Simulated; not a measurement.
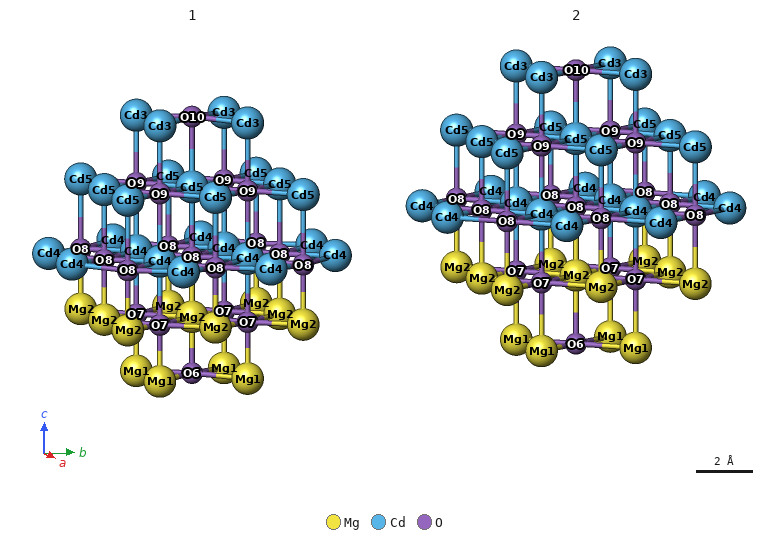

Two geometries of crystalline Mg2Cd3O5 (a generated structure, set up in I4/mmm) (coarse preliminary run), drawn at one scale. One is the start of a relaxation, the other its converged end. A ball-and-stick model of the atoms within 5.8 Å of the atom that moves most (axes of the conventional cell (2 times the calculation's cell)), seen slightly off an axis. Lengths and directions refer to the drawn axes.

Theory: DFT PBE, scalar-relativistic, plane waves, PAW. Settings: plane-wave cutoff 420 eV; k-point mesh 8 × 8 × 8; occupations gaussian; smearing width 0.1 eV; no spin polarisation; cell and atoms relaxed; force threshold 0.04 eV/Å; at most 70 steps.

Question: Which geometry has the lower energy?

Answer: Structure 1 is the relaxed one. The largest moves relative to the cell, 0.24 Å, are those of O8 and O10. O8 goes along −c. Largest moves by element: O 0.24 Å, Cd 0.15 Å, Mg 0.10 Å. The drawn cell changes as follows: a = b 3.498 → 3.260 Å (−6.8 %), c 24.734 → 22.989 Å (−7.1 %); the volume changes by −19.3 %. Some distances before and after: Mg1–O7 2.473 → 2.040 Å, Mg2–O8 2.473 → 2.160 Å, Mg1–O6 2.473 → 2.306 Å, Cd3–O10 2.473 → 2.307 Å. Bond angles that change, for instance: O8–Cd4–O8 180.0° → 175.5°, Cd4–O8–Cd4 180.0° → 175.5°, Mg2–O7–Mg2 180.0° → 177.2°. The space group stays I4/mmm (No. 139). The energy falls by 231 meV per atom in 6 accepted moves (8 points after the start). Largest force component: 0.61 eV/Å at the start, 0.014 eV/Å at the end. Pressure: −17.12 GPa at the start and 0.00 GPa at the end. The SCF was repeated twice at an unchanged geometry on a basis and grid sized afresh for the cell, which shifted the energy by 3.3 meV per atom at most. Cost: 81 s on 4 threads of Intel(R) Xeon(R) Processor @ 2.70GHz (shared host), peak memory 0.83 GiB.
